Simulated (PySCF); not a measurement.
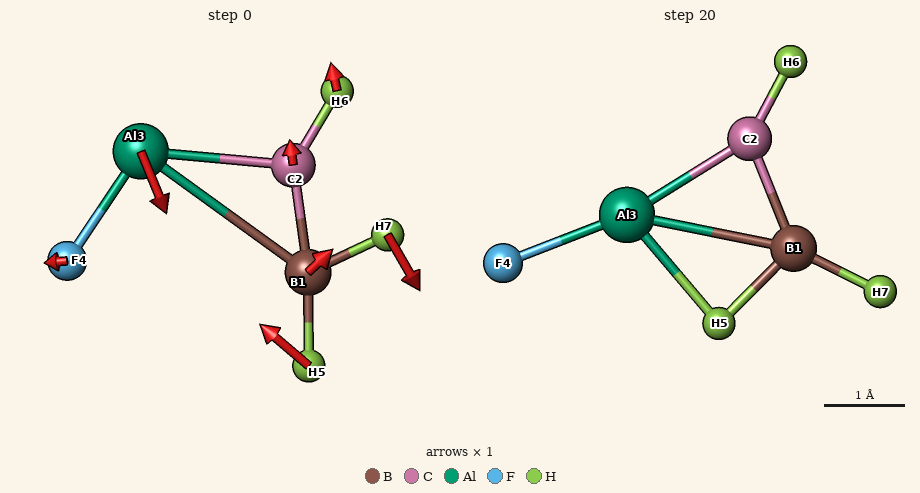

The structure of CH3AlBF before (left) and after (right) a relaxation, at one scale. The red arrows give the displacements, at their true length.

Style: ball-and-stick. Shown face on.



Computed with RKS PBE-D4/def2-SVP, density fitting (PySCF 2.14.0). 

What changed between the two?

Over 20 geometry steps the energy falls by 214.3 kJ/mol. The largest move after the best rigid fit is that of Al3, 0.86 Å. Largest moves by element: Al 0.86 Å, H 0.84 Å, B 0.45 Å, C 0.34 Å, F 0.31 Å. Near-neighbour distances that change, for instance: Al3–H5 3.421 → 1.784 Å, C2–H7 1.493 → 2.522 Å, B1–Al3 2.591 → 2.133 Å, B1–H5 1.175 → 1.328 Å. Among the angles between lasting bonds that change: C2–B1–H7 72.6° → 138.3°, C2–B1–H5 172.6° → 113.2°, C2–Al3–F4 118.6° → 169.4°.

Time and hardware: the PySCF run behind this (7 atoms in its input) took 2 min of wall time on 2 threads of Arm Neoverse V1. The host was shared, so the time is rough.
